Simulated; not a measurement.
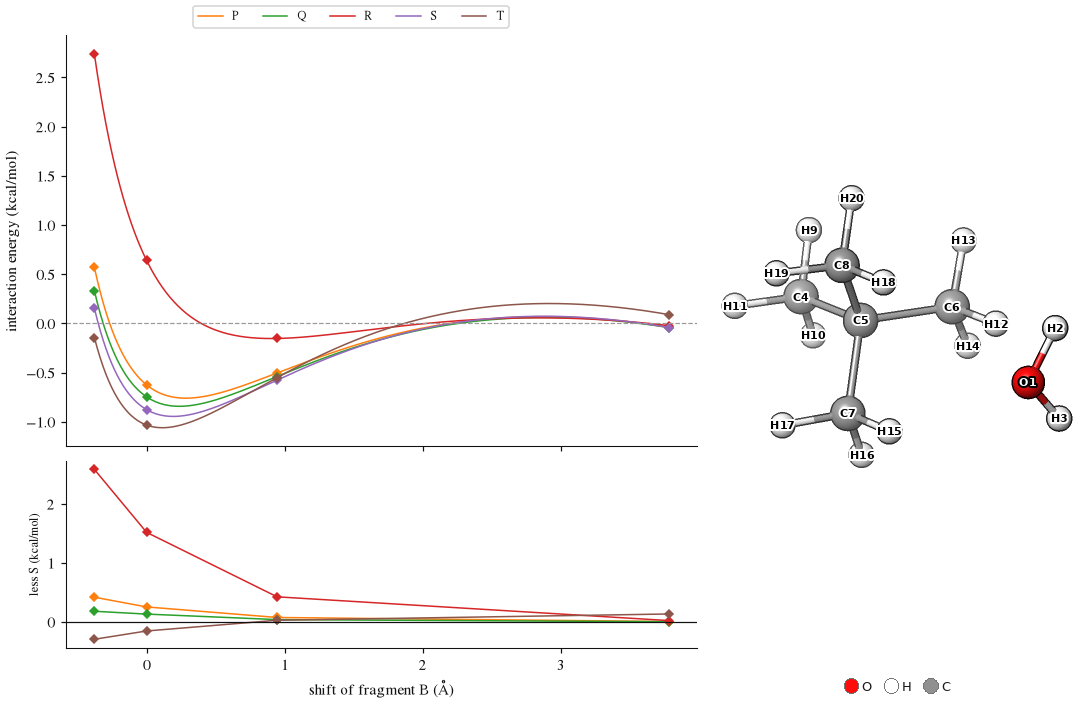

Interaction curve of the pair H₂O (A) and C₅H₁₂ (B), SMILES O.CC(C)(C)C, from the arrangement drawn (closest contact, H···H pairs aside, O1···H12 2.78 Å; others can bind more strongly), without the energy that it costs to deform the partners. Def2-TZVPPD, cores frozen in correlated methods. Fragment B of a pair is moved rigidly from the minimum (PBE0-D4/def2-TZVP) along the line between the fragments' mean atom positions; interaction energies with counterpoise. Splines pass through the computed points, which are marked.

Question: The curves are CCSD, CCSD(T), HF, MP2 and PBE0-D4. Which is which?

Answer: P: CCSD (0.57 kcal/mol at −0.38 Å); Q: MP2 (0.33 kcal/mol at −0.38 Å); R: HF (2.74 kcal/mol at −0.38 Å); S: CCSD(T) (0.15 kcal/mol at −0.38 Å); T: PBE0-D4 (−0.14 kcal/mol at −0.38 Å).

Timing: 119 of the runs behind this (inputs of 3 to 20 atoms) took 1.9 s to 3.2 min of wall time each (median 5.5 s), on one NVIDIA H100 GPU, with 2 threads (processor not recorded). Some GPUs were shared, and the program was a development build.
